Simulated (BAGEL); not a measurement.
# UHF/6-31G(d) (density fitting with qzvpp-jkfit, spherical functions) run of CH4ClGe (SMILES [CH3][GeH][Cl])

Aim: the energy change on altering one bond length of CH4ClGe at UHF/6-31G* (density fitting with qzvpp-jkfit, spherical functions), from 2 runs. 

The calculation is run with BAGEL 1.2.2.

1 further run of the same task is left out (set aside as unsound or not needed). Runs told in other sessions of the task aren't counted.

## (1) The molecule

CH4ClGe has 7 atoms, charge 0, and is taken as a doublet. As SMILES, `[CH3][GeH][Cl]`. The shape is that of a PBE0-D4/def2-TZVP optimisation.

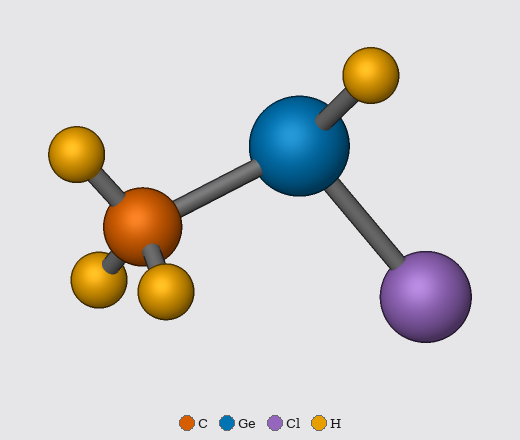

Viewed from a chosen angle; carbon orange, germanium blue, chlorine purple, hydrogen amber.

## (2) A single-point energy at UHF/6-31G(d) (density fitting with qzvpp-jkfit, spherical functions)

hf.json reads:

```json
{ "bagel": [

{
  "title": "molecule",
  "basis": "6-31gs.json",
  "df_basis": "qzvpp-jkfit",
  "angstrom": "true",
  "geometry": [
    { "atom": "C", "xyz": [   -0.733100,    0.438400,   -0.261900 ] },
    { "atom": "Ge", "xyz": [    0.705400,   -0.885500,   -0.183100 ] },
    { "atom": "Cl", "xyz": [    1.017000,   -1.361700,    1.909500 ] },
    { "atom": "H", "xyz": [   -0.433400,    1.314500,    0.317300 ] },
    { "atom": "H", "xyz": [   -1.646200,    0.021400,    0.160800 ] },
    { "atom": "H", "xyz": [   -0.909900,    0.729400,   -1.298200 ] },
    { "atom": "H", "xyz": [    2.061400,   -0.324500,   -0.690100 ] }
  ]
},
{ "title": "uhf", "nopen": 1 },
{ "title": "print", "file": "orbitals.molden", "orbitals": "true" }

]}
```

The basis set 6-31G* is read from a file made from the Basis Set Exchange's data (not shown).

The run is started by

```sh
$ BAGEL_NUM_THREADS=1 BAGEL hf.json > hf.out
```

What it wrote:

```text
* using 1 threads per process

  ===============================================================
  ===============================================================

  *** Geometry ***

  { "atom" : "C", "xyz" : [     -1.385358,      0.828456,     -0.494919 ] },
  { "atom" : "Ge", "xyz" : [      1.333013,     -1.673352,     -0.346009 ] },
  { "atom" : "Cl", "xyz" : [      1.921851,     -2.573240,      3.608432 ] },
  { "atom" : "H", "xyz" : [     -0.819007,      2.484045,      0.599610 ] },
  { "atom" : "H", "xyz" : [     -3.110867,      0.040440,      0.303868 ] },
  { "atom" : "H", "xyz" : [     -1.719462,      1.378366,     -2.453242 ] },
  { "atom" : "H", "xyz" : [      3.895481,     -0.613216,     -1.304100 ] },

  Number of auxiliary basis functions:      541

  Since a DF basis is specified, we compute 2- and 3-index integrals:
    o Being stored without compression. Storage requirement is 0.022 GB

  Number of basis functions:       72
  Number of electrons      :       59

    * METHOD: MOLECULE                             0.24

  *** Open-shell HF ***

  === Nuclear Repulsion ===
   253.3597262299

      * DIIS with orbital gradients will be used.

  === UHF iteration (6-31gs.json) ===
      0      -2574.68134750          0.02166647           0.14
      1      -2574.75441838          0.00943620           0.13
      2      -2574.76619976          0.00450119           0.13
      3      -2574.76882887          0.00102006           0.13
      4      -2574.76924901          0.00040348           0.14
      5      -2574.76932450          0.00012440           0.13
      6      -2574.76935189          0.00004084           0.12
      7      -2574.76935666          0.00001918           0.12
      8      -2574.76935816          0.00000716           0.13
      9      -2574.76935870          0.00000261           0.13
     10      -2574.76935878          0.00000132           0.12
     11      -2574.76935879          0.00000072           0.12
     12      -2574.76935879          0.00000026           0.16
     13      -2574.76935879          0.00000011           0.13
     14      -2574.76935879          0.00000005           0.13
     15      -2574.76935879          0.00000002           0.13
     16      -2574.76935879          0.00000001           0.13
     17      -2574.76935879          0.00000001           0.13
    * SCF iteration converged.

    * S^2 (UHF) is 0.7535

    * Permanent dipole moment:
           (    0.402403,    -0.447347,     0.994700) a.u.

    * METHOD: UHF                                  2.56

    * METHOD: PRINT                                0.01

  ===============================================================
```

Run time: 3.3 s. Hardware: 1 thread of Intel Xeon 6975P-C (Granite Rapids), shared host; peak memory 0.12 GiB.

## (3) The distorted shape at the same level

input.json reads:

```json
{ "bagel" : [

{
  "title" : "molecule",
  "basis" : "6-31gs.json",
  "df_basis" : "qzvpp-jkfit",
  "angstrom" : true,
  "geometry" : [
    { "atom" : "C", "xyz" : [      -0.596100,       0.500966,      -0.325321 ] },
    { "atom" : "Ge", "xyz" : [       0.842400,      -0.822934,      -0.246521 ] },
    { "atom" : "Cl", "xyz" : [       1.154000,      -1.299134,       1.846079 ] },
    { "atom" : "H", "xyz" : [      -0.296400,       1.377066,       0.253879 ] },
    { "atom" : "H", "xyz" : [      -1.646200,       0.021400,       0.160800 ] },
    { "atom" : "H", "xyz" : [      -0.772900,       0.791966,      -1.361621 ] },
    { "atom" : "H", "xyz" : [       2.198400,      -0.261934,      -0.753521 ] }
  ]
},

{ "title" : "uhf", "nopen" : 1 },

{ "title" : "print", "file" : "orbitals.molden", "orbitals" : true }

]}
```

The basis set 6-31G* is read from a file made from the Basis Set Exchange's data (not shown).

The run is started by

```sh
$ BAGEL_NUM_THREADS=1 BAGEL input.json > input.out
```

What it wrote:

```text
* using 1 threads per process

  ===============================================================
  ===============================================================

  *** Geometry ***

  { "atom" : "C", "xyz" : [     -1.126466,      0.946689,     -0.614768 ] },
  { "atom" : "Ge", "xyz" : [      1.591905,     -1.555120,     -0.465857 ] },
  { "atom" : "Cl", "xyz" : [      2.180744,     -2.455007,      3.488584 ] },
  { "atom" : "H", "xyz" : [     -0.560115,      2.602278,      0.479762 ] },
  { "atom" : "H", "xyz" : [     -3.110867,      0.040440,      0.303868 ] },
  { "atom" : "H", "xyz" : [     -1.460569,      1.496599,     -2.573091 ] },
  { "atom" : "H", "xyz" : [      4.154374,     -0.494984,     -1.423948 ] },

  Number of auxiliary basis functions:      541

  Since a DF basis is specified, we compute 2- and 3-index integrals:
    o Being stored without compression. Storage requirement is 0.022 GB

  Number of basis functions:       72
  Number of electrons      :       59

    * METHOD: MOLECULE                             0.32

  *** Open-shell HF ***

  === Nuclear Repulsion ===
   252.6051470564

      * DIIS with orbital gradients will be used.

  === UHF iteration (6-31gs.json) ===
      0      -2574.67119022          0.02085201           0.14
      1      -2574.74057945          0.00898875           0.13
      2      -2574.75170254          0.00440531           0.13
      3      -2574.75422392          0.00100134           0.13
      4      -2574.75465316          0.00038418           0.13
      5      -2574.75472425          0.00012428           0.14
      6      -2574.75475105          0.00004114           0.13
      7      -2574.75475551          0.00001990           0.13
      8      -2574.75475697          0.00000722           0.13
      9      -2574.75475751          0.00000263           0.13
     10      -2574.75475758          0.00000132           0.15
     11      -2574.75475759          0.00000072           0.14
     12      -2574.75475759          0.00000027           0.13
     13      -2574.75475759          0.00000011           0.13
     14      -2574.75475759          0.00000006           0.13
     15      -2574.75475759          0.00000003           0.13
     16      -2574.75475759          0.00000002           0.13
     17      -2574.75475759          0.00000001           0.13
     18      -2574.75475759          0.00000001           0.13
    * SCF iteration converged.

    * S^2 (UHF) is 0.7535

    * Permanent dipole moment:
           (    0.362326,    -0.452925,     1.006151) a.u.

    * METHOD: UHF                                  2.79

    * METHOD: PRINT                                0.01

  ===============================================================
```

Wall time 3.6 s (1 thread of Intel Xeon 6975P-C (Granite Rapids), shared host); peak memory 0.12 GiB.

## (4) Outcome

At UHF/6-31G* (density fitting with qzvpp-jkfit, spherical functions):

| quantity | value |
| --- | --- |
| first shape: total energy | -2574.76936 Eh |
| first shape: dipole moment | 2.95 D |
| first shape: ⟨S²⟩ | 0.753 |
| distorted shape: total energy | -2574.75476 Eh |
| distorted shape: dipole moment | 2.95 D |
| distorted shape: ⟨S²⟩ | 0.753 |
| energy change with the C1–H5 bond stretched from 1.089 to 1.253 Å | 0.397 eV |

**Reading.** With the C1–H5 bond stretched from 1.089 to 1.253 Å the energy rises by 0.40 eV (9.2 kcal/mol). The first shape isn't relaxed at this level, so the change isn't measured from a minimum.
